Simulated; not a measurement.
**AlSi23HO48 defect cell: relaxing the atoms and phonons**

The task, for AlSi23HO48 defect cell: 2 runs in a chain (relaxing the atoms and phonons).

Program: an electronic-structure code. Level of theory: DFT r2SCAN, scalar-relativistic, plane waves, PAW. These are calculated values, not measurements.

## Step 1: Starting point

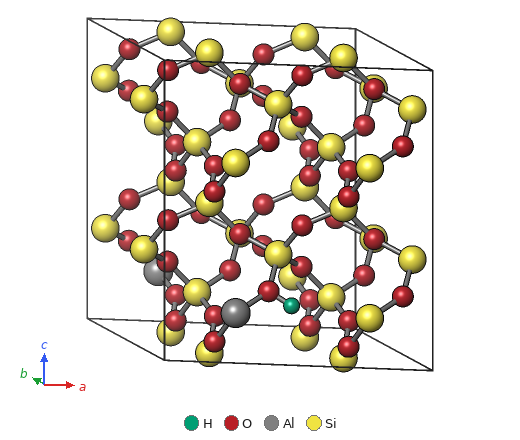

Start, viewed slightly off an axis; hydrogen teal, oxygen red, aluminium grey, silicon yellow. Atoms on the faces are drawn again on the opposite ones.

As a file:

```
H O Al Si
1.0
     9.83160    0.00000    0.00000
    -4.91580    8.51442    0.00000
     0.00000    0.00000   10.81820
H O Al Si
1 48 1 23
Direct
  0.51309 0.13708 0.18017
  0.42690 0.13400 0.22617
  0.29290 0.86600 0.10717
  0.70710 0.07310 0.05950
  0.79290 0.36600 0.10717
  0.57310 0.20710 0.94050
  0.63400 0.42690 0.27383
  0.57310 0.20710 0.44050
  0.63400 0.92690 0.27383
  0.20710 0.07310 0.05950
  0.13400 0.92690 0.27383
  0.36600 0.29290 0.39283
  0.36600 0.79290 0.39283
  0.86600 0.29290 0.39283
  0.29290 0.36600 0.10717
  0.70710 0.57310 0.05950
  0.36600 0.29290 0.89283
  0.92690 0.13400 0.22617
  0.36600 0.79290 0.89283
  0.86600 0.29290 0.89283
  0.92690 0.63400 0.22617
  0.42690 0.63400 0.22617
  0.70710 0.07310 0.55950
  0.79290 0.86600 0.10717
  0.20710 0.07310 0.55950
  0.20710 0.57310 0.05950
  0.42690 0.13400 0.72617
  0.07310 0.70710 0.94050
  0.63400 0.42690 0.77383
  0.07310 0.70710 0.44050
  0.29290 0.86600 0.60717
  0.57310 0.70710 0.94050
  0.63400 0.92690 0.77383
  0.79290 0.36600 0.60717
  0.57310 0.70710 0.44050
  0.07310 0.20710 0.94050
  0.13400 0.42690 0.27383
  0.13400 0.92690 0.77383
  0.07310 0.20710 0.44050
  0.70710 0.57310 0.55950
  0.86600 0.79290 0.39283
  0.29290 0.36600 0.60717
  0.20710 0.57310 0.55950
  0.86600 0.79290 0.89283
  0.92690 0.13400 0.72617
  0.79290 0.86600 0.60717
  0.92690 0.63400 0.72617
  0.42690 0.63400 0.72617
  0.13400 0.42690 0.77383
  0.26515 0.00000 0.16667
  0.50000 0.26515 0.33333
  0.73485 0.23485 0.00000
  0.76515 0.50000 0.16667
  0.76515 0.00000 0.16667
  0.23485 0.23485 0.00000
  0.73485 0.23485 0.50000
  0.50000 0.76515 0.33333
  0.50000 0.26515 0.83333
  0.23485 0.73485 0.00000
  0.00000 0.26515 0.33333
  0.23485 0.23485 0.50000
  0.00000 0.76515 0.33333
  0.23485 0.73485 0.50000
  0.50000 0.76515 0.83333
  0.26515 0.50000 0.16667
  0.73485 0.73485 0.00000
  0.26515 0.00000 0.66667
  0.00000 0.26515 0.83333
  0.00000 0.76515 0.83333
  0.76515 0.50000 0.66667
  0.73485 0.73485 0.50000
  0.76515 0.00000 0.66667
  0.26515 0.50000 0.66667
```

## Step 2: Relaxing the atoms: AlSi23HO48 defect cell, no spin

Contents of input.yaml:

```yaml
crystal:
  lattice:
    - [9.8316, 0.0, 0.0]
    - [-4.9158, 8.51441536, 0.0]
    - [0.0, 0.0, 10.8182]
  atoms:
    - { symbol: H, position: [0.51308766, 0.1370764, 0.18017147] }
    - { symbol: O, position: [0.4269, 0.134, 0.22616667] }
    - { symbol: Al, position: [0.26515, 0.0, 0.16666667] }
    - { symbol: Si, position: [0.5, 0.26515, 0.33333333] }
    - { symbol: O, position: [0.2929, 0.866, 0.10716667] }
    - { symbol: O, position: [0.7071, 0.0731, 0.0595] }
    - { symbol: O, position: [0.7929, 0.366, 0.10716667] }
    - { symbol: O, position: [0.5731, 0.2071, 0.9405] }
    - { symbol: O, position: [0.634, 0.4269, 0.27383333] }
    - { symbol: Si, position: [0.73485, 0.23485, 0.0] }
    - { symbol: O, position: [0.5731, 0.2071, 0.4405] }
    - { symbol: O, position: [0.634, 0.9269, 0.27383333] }
    - { symbol: O, position: [0.2071, 0.0731, 0.0595] }
    - { symbol: Si, position: [0.76515, 0.5, 0.16666667] }
    - { symbol: Si, position: [0.76515, 0.0, 0.16666667] }
    - { symbol: O, position: [0.134, 0.9269, 0.27383333] }
    - { symbol: O, position: [0.366, 0.2929, 0.39283333] }
    - { symbol: O, position: [0.366, 0.7929, 0.39283333] }
    - { symbol: O, position: [0.866, 0.2929, 0.39283333] }
    - { symbol: Si, position: [0.23485, 0.23485, 0.0] }
    - { symbol: O, position: [0.2929, 0.366, 0.10716667] }
    - { symbol: O, position: [0.7071, 0.5731, 0.0595] }
    - { symbol: Si, position: [0.73485, 0.23485, 0.5] }
    - { symbol: Si, position: [0.5, 0.76515, 0.33333333] }
    - { symbol: Si, position: [0.5, 0.26515, 0.83333333] }
    - { symbol: Si, position: [0.23485, 0.73485, 0.0] }
    - { symbol: O, position: [0.366, 0.2929, 0.89283333] }
    - { symbol: O, position: [0.9269, 0.134, 0.22616667] }
    - { symbol: O, position: [0.366, 0.7929, 0.89283333] }
    - { symbol: O, position: [0.866, 0.2929, 0.89283333] }
    - { symbol: O, position: [0.9269, 0.634, 0.22616667] }
    - { symbol: Si, position: [0.0, 0.26515, 0.33333333] }
    - { symbol: O, position: [0.4269, 0.634, 0.22616667] }
    - { symbol: O, position: [0.7071, 0.0731, 0.5595] }
    - { symbol: O, position: [0.7929, 0.866, 0.10716667] }
    - { symbol: Si, position: [0.23485, 0.23485, 0.5] }
    - { symbol: Si, position: [0.0, 0.76515, 0.33333333] }
    - { symbol: Si, position: [0.23485, 0.73485, 0.5] }
    - { symbol: O, position: [0.2071, 0.0731, 0.5595] }
    - { symbol: O, position: [0.2071, 0.5731, 0.0595] }
    - { symbol: O, position: [0.4269, 0.134, 0.72616667] }
    - { symbol: O, position: [0.0731, 0.7071, 0.9405] }
    - { symbol: O, position: [0.634, 0.4269, 0.77383333] }
    - { symbol: O, position: [0.0731, 0.7071, 0.4405] }
    - { symbol: Si, position: [0.5, 0.76515, 0.83333333] }
    - { symbol: O, position: [0.2929, 0.866, 0.60716667] }
    - { symbol: Si, position: [0.26515, 0.5, 0.16666667] }
    - { symbol: O, position: [0.5731, 0.7071, 0.9405] }
    - { symbol: O, position: [0.634, 0.9269, 0.77383333] }
    - { symbol: O, position: [0.7929, 0.366, 0.60716667] }
    - { symbol: O, position: [0.5731, 0.7071, 0.4405] }
    - { symbol: O, position: [0.0731, 0.2071, 0.9405] }
    - { symbol: O, position: [0.134, 0.4269, 0.27383333] }
    - { symbol: O, position: [0.134, 0.9269, 0.77383333] }
    - { symbol: O, position: [0.0731, 0.2071, 0.4405] }
    - { symbol: Si, position: [0.73485, 0.73485, 0.0] }
    - { symbol: O, position: [0.7071, 0.5731, 0.5595] }
    - { symbol: Si, position: [0.26515, 0.0, 0.66666667] }
    - { symbol: Si, position: [0.0, 0.26515, 0.83333333] }
    - { symbol: Si, position: [0.0, 0.76515, 0.83333333] }
    - { symbol: O, position: [0.866, 0.7929, 0.39283333] }
    - { symbol: O, position: [0.2929, 0.366, 0.60716667] }
    - { symbol: Si, position: [0.76515, 0.5, 0.66666667] }
    - { symbol: Si, position: [0.73485, 0.73485, 0.5] }
    - { symbol: Si, position: [0.76515, 0.0, 0.66666667] }
    - { symbol: O, position: [0.2071, 0.5731, 0.5595] }
    - { symbol: O, position: [0.866, 0.7929, 0.89283333] }
    - { symbol: O, position: [0.9269, 0.134, 0.72616667] }
    - { symbol: O, position: [0.7929, 0.866, 0.60716667] }
    - { symbol: O, position: [0.9269, 0.634, 0.72616667] }
    - { symbol: O, position: [0.4269, 0.634, 0.72616667] }
    - { symbol: O, position: [0.134, 0.4269, 0.77383333] }
    - { symbol: Si, position: [0.26515, 0.5, 0.66666667] }
scf:
  occupations: { method: fixed }
output:
  forces: true
  stress: false
  eigenvalues: true
kpoints:
  mp_grid: { grid: [1, 1, 1] }
hamiltonian:
  xc: r2scan
relax:
  f_tol: 0.01
  max_steps: 100
```

Command:

```sh
$ dft run input.yaml --threads 8 --pin off --max-ram 18432MiB --backend cpu --events-out ev --progress --plain --runs-dir out
```

What it wrote:

```text
Warning: RAYON_NUM_THREADS=8 ignored (pool sized by the plan → 8); use --threads N
Engine: dft, x86_64-unknown-linux-gnu
Pseudopotentials: kind: paw
Pseudopotential: H, paw, valence charge 1, recommended cutoff 500 eV (meta_gga), H.paw
Pseudopotential: O, paw, valence charge 6, recommended cutoff 500 eV (meta_gga), O.paw
Pseudopotential: Al, paw, valence charge 3, recommended cutoff 500 eV (meta_gga), Al.paw
Pseudopotential: Si, paw, valence charge 4, recommended cutoff 500 eV (meta_gga), Si.paw
Functional definition: r2SCAN
  parameter k0 = 0.174
  parameter k1 = 0.065
  parameter a1 = 4.9479
  exchange = r2scan_x(k0 = k0, k1 = k1, a1 = a1)
  correlation = r2scan_c
Crystal: 73 atoms, lattice volume = 905.595 Å³
Basis set: ecut = 500 eV, 22965 PW (Γ), exchange–correlation on 288×288×320 points (64 copies of the dense FFT grid, shifted against one another)
Bands: 265, of which v1, the nominal top of the filled ones, is band 192 counted from 1 (191 counted from 0)
Symmetry: 1 space group operations
Space group: P1 (ITA 1), of the structure as read, at distance tolerance 9.7e-5 Å
k-points: 1
Non-local potential: H, projectors of the file, l = 0: 2, l = 1: 1
Non-local potential: O, projectors of the file, l = 0: 2, l = 1: 2, l = 2: 1
Non-local potential: Al, projectors of the file, l = 0: 2, l = 1: 2, l = 2: 1
Non-local potential: Si, projectors of the file, l = 0: 2, l = 1: 2, l = 2: 2
PAW form: soft (Blöchl's): semilocal exchange-correlation on the pseudo side does not see the compensation charge
PAW frozen core: O, regenerated for the run's functional (the file was generated under x = pbe(κ = 0.804, μ = 0.2195149727645171), c = pbe(β = 0.06672455060314922))
PAW frozen core: Al, regenerated for the run's functional (the file was generated under x = pbe(κ = 0.804, μ = 0.2195149727645171), c = pbe(β = 0.06672455060314922))
PAW frozen core: Si, regenerated for the run's functional (the file was generated under x = pbe(κ = 0.804, μ = 0.2195149727645171), c = pbe(β = 0.06672455060314922))
PAW one-centre angular grid: H, 302 points (default); XC on 160 Gauss nodes
PAW one-centre angular grid: O, 302 points (default); XC on 160 Gauss nodes
PAW one-centre angular grid: Al, 302 points (default); XC on 160 Gauss nodes
PAW one-centre angular grid: Si, 302 points (default); XC on 160 Gauss nodes
Initial density: superposition of atomic densities (neutral atoms: chi_scale 0, normalization atom), corrected by the library's trained network
Initial wavefunctions: pseudopotential atomic-orbital guess
Functional: x = r2scan, c = r2scan; τ floored in thin density (d = 2e-4 eV/Å³)
SCF iter   1: F=—  HF=-42635.602495 eV  |F-HF|=—  |Δ(HF+E_count)|=         —  Δρ=7.01e-3  dr2=4.58e-1  dr2_τ=6.52e0  ethr=1.77e-3  ⟨swp⟩=5.0  Hψ=1067  notcnv=0  defer=71
preconditioner: auto → Resta (q_TF=auto, 2.365 Å⁻¹)  ε∞=2.8  [insulator: Δε(μ)=5.571 eV  Ē_g=18.268 eV  n_scr=212 (ndim 8)  ℏωp=24.2 eV  f_vac=0.110  ε∞_Penn≈2.8]
SCF iter   2: F=—  HF=-42637.624404 eV  |F-HF|=—  |Δ(HF+E_count)|=    2.02e0  Δρ=4.70e-3  dr2=1.45e-1  dr2_τ=9.64e-3  ethr=1.19e-4  ⟨swp⟩=3.0  Hψ=501  notcnv=0  defer=71
SCF iter   3: F=—  HF=-42637.599375 eV  |F-HF|=—  |Δ(HF+E_count)|=   2.50e-2  Δρ=6.34e-4  dr2=2.69e-3  dr2_τ=1.36e-3  ethr=3.77e-5  ⟨swp⟩=2.0  Hψ=345  notcnv=0  defer=71
SCF iter   4: F=—  HF=-42637.599731 eV  |F-HF|=—  |Δ(HF+E_count)|=   3.56e-4  Δρ=2.76e-4  dr2=4.19e-4  dr2_τ=5.19e-5  ethr=7.02e-7  ⟨swp⟩=2.0  Hψ=393  notcnv=0  defer=71
SCF iter   5: F=—  HF=-42637.600848 eV  |F-HF|=—  |Δ(HF+E_count)|=   1.12e-3  Δρ=1.04e-4  dr2=7.74e-5  dr2_τ=1.11e-5  ethr=1.09e-7  ⟨swp⟩=2.0  Hψ=457  notcnv=0  defer=71
SCF iter   6: F=—  HF=-42637.600851 eV  |F-HF|=—  |Δ(HF+E_count)|=   2.75e-6  Δρ=3.68e-5  dr2=1.27e-5  dr2_τ=5.61e-7  ethr=2.02e-8  ⟨swp⟩=2.0  Hψ=391  notcnv=0  defer=71
SCF iter   7: F=-42637.600852 eV  HF=-42637.600852 eV  |F-HF|=1.56e-7  |Δ(HF+E_count)|=   1.46e-6  Δρ=1.03e-5  dr2=7.99e-7  dr2_τ=1.04e-7  ethr=6.51e-10  ⟨swp⟩=18.0  Hψ=1917  notcnv=0
[... 135 lines left out ...]
    - { symbol: O, position: [0.3039485802551035, 0.36757502801653524, 0.10750617896724023] }
    - { symbol: O, position: [0.7082652084984233, 0.5731977044042103, 0.057890266790557275] }
    - { symbol: Si, position: [0.7459819609613534, 0.24618094535618507, 0.5062989645182875] }
    - { symbol: Si, position: [0.4898838715965502, 0.7682358784340687, 0.33009470776245864] }
    - { symbol: Si, position: [0.5012819582914063, 0.27171498532396143, 0.8305538922217434] }
    - { symbol: Si, position: [0.23313061516719197, 0.7250013320108077, -0.003444779970877552] }
    - { symbol: O, position: [0.36659890225430625, 0.30233909217159993, 0.8847887344650921] }
    - { symbol: O, position: [0.9171657970449684, 0.1297962403012681, 0.22757301216290385] }
    - { symbol: O, position: [0.3578944896485602, 0.7809753466386459, 0.8832719043407737] }
    - { symbol: O, position: [0.8690323095340495, 0.29966413421269134, 0.8881442198538202] }
    - { symbol: O, position: [0.927328262977918, 0.6353649294297055, 0.2290169512218015] }
    - { symbol: Si, position: [-0.0015516129008266433, 0.26429324873064813, 0.3316497594803388] }
    - { symbol: O, position: [0.42295647876186854, 0.6367806107041039, 0.2231756387950281] }
    - { symbol: O, position: [0.71422520142026, 0.08239556963408338, 0.5638129187978226] }
    - { symbol: O, position: [0.7770923869219554, 0.8594166669118539, 0.11236836951761549] }
    - { symbol: Si, position: [0.23183039937644911, 0.22880196638546715, 0.4951602789225163] }
    - { symbol: Si, position: [-0.0027180549395053877, 0.7679755423846855, 0.3375456565803691] }
    - { symbol: Si, position: [0.22723504515414059, 0.733911681303276, 0.5012850542879973] }
    - { symbol: O, position: [0.2047928497803233, 0.07076119951162153, 0.5608137625054527] }
    - { symbol: O, position: [0.20071957196951007, 0.5567522712827974, 0.04896190899667318] }
    - { symbol: O, position: [0.4321850520991833, 0.13867597952955202, 0.723562104729314] }
    - { symbol: O, position: [0.07023476982068827, 0.7033595739217186, 0.9403134542011174] }
    - { symbol: O, position: [0.6371326145309246, 0.43398512644966164, 0.7724974976383162] }
    - { symbol: O, position: [0.06069879004612394, 0.7019879718650721, 0.44841074334908243] }
    - { symbol: Si, position: [0.4984710554132603, 0.7611310926879011, 0.8281896706224673] }
    - { symbol: O, position: [0.29152897576541825, 0.8650861774635883, 0.6094705635223483] }
    - { symbol: Si, position: [0.2648793885085845, 0.49658568865394814, 0.1615979118081321] }
    - { symbol: O, position: [0.5710411041172447, 0.7023917355922671, 0.9360094312608025] }
    - { symbol: O, position: [0.6326036790809302, 0.9279992032465958, 0.7743218834385632] }
    - { symbol: O, position: [0.8073101066718267, 0.3810856963237924, 0.6100036123043828] }
    - { symbol: O, position: [0.5686987036906596, 0.7160194986157754, 0.43746242783068523] }
    - { symbol: O, position: [0.07559748526190568, 0.21550629015570388, 0.944814636929915] }
    - { symbol: O, position: [0.1335626011283974, 0.423073539760912, 0.2696275474316489] }
    - { symbol: O, position: [0.14044862206196101, 0.9351754178228099, 0.7797146179511444] }
    - { symbol: O, position: [0.0692829224043495, 0.2025861839531113, 0.4384119690971421] }
    - { symbol: Si, position: [0.7321313568640159, 0.7349371246253974, 0.00045168445439302206] }
    - { symbol: O, position: [0.6995711826650439, 0.5725020547652767, 0.5565237136785965] }
    - { symbol: Si, position: [0.26725382471285747, 0.0019932283158052553, 0.6689777930628005] }
    - { symbol: Si, position: [0.004468913670730268, 0.26888109231878904, 0.8333921549128981] }
    - { symbol: Si, position: [0.0030289126262034727, 0.7730134217984155, 0.8370855731413744] }
    - { symbol: O, position: [0.856718208527116, 0.7916801207092918, 0.3902258199322992] }
    - { symbol: O, position: [0.29926508823712594, 0.3684227350239526, 0.5960735113600161] }
    - { symbol: Si, position: [0.7680289344980443, 0.5102796492144821, 0.6655939089355388] }
    - { symbol: Si, position: [0.7280515763791469, 0.7362164958452079, 0.4982600938600586] }
    - { symbol: Si, position: [0.7670508514824396, 0.0018398611599326111, 0.6694637656309688] }
    - { symbol: O, position: [0.2066996485647628, 0.5722157577113429, 0.5557130145305957] }
    - { symbol: O, position: [0.8715917929007694, 0.8039702514955064, 0.8993707437296999] }
    - { symbol: O, position: [0.9303722508609554, 0.13139245840960273, 0.7302065408512861] }
    - { symbol: O, position: [0.789928018118943, 0.8661000749922886, 0.6069445459620572] }
    - { symbol: O, position: [0.9269420593343023, 0.6497240077623229, 0.7241061418502133] }
    - { symbol: O, position: [0.43391855088226045, 0.6334365153120333, 0.7173711380656825] }
    - { symbol: O, position: [0.13910052396806727, 0.4261268668664621, 0.7681899150620467] }
    - { symbol: Si, position: [0.2694516818874881, 0.4995585625355799, 0.6601840849534953] }
```

Run time: 2.3 min. Hardware: 8 threads of Intel Xeon Platinum 8259CL at 2.50GHz (Skylake/Cascade Lake), shared host; peak memory 2.5 GiB.

Relaxation path:

| step | E - E(step 1) (eV/cell) | largest force component (eV/Å) |
| --- | --- | --- |
| 1 | 0.0000 | 4.0451 |
| 2 | -0.9453 | 2.6518 |
| 3 | -1.6625 | 0.8847 |
| 4 | -1.7893 | 0.2925 |
| 5 | -1.8188 | 0.2078 |
| 6 | -1.8352 | 0.2839 |
| 7 | -1.8633 | 0.1340 |
| 8 | -1.8783 | 0.4505 |
| 9 | -1.8849 | 0.2478 |
| 10 | -1.8879 | 0.1431 |
| 11 | -1.8930 | 0.0391 |
| 12 | -1.8931 | 0.0576 |
| 13 | -1.8932 | 0.0315 |
| 14 | -1.8933 | 0.0048 |
| 15 | -1.8933 | 0.0048 |

Step 1 is the start.

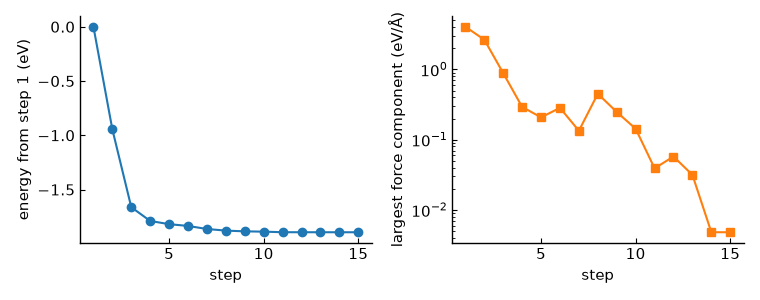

Energy and largest force along the relaxation.

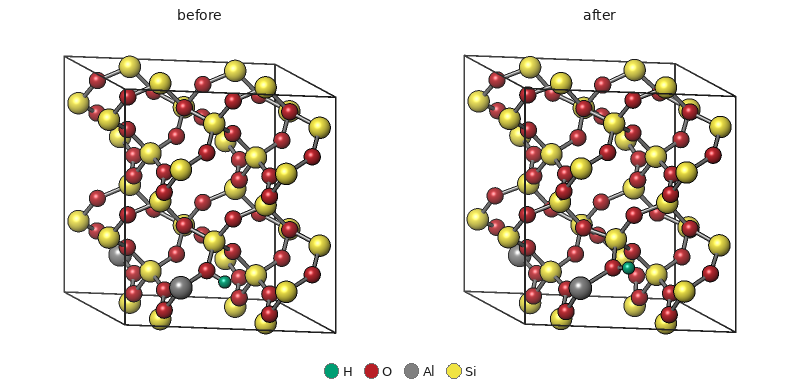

Before and after, at one scale.

[end of part 1 of 2]
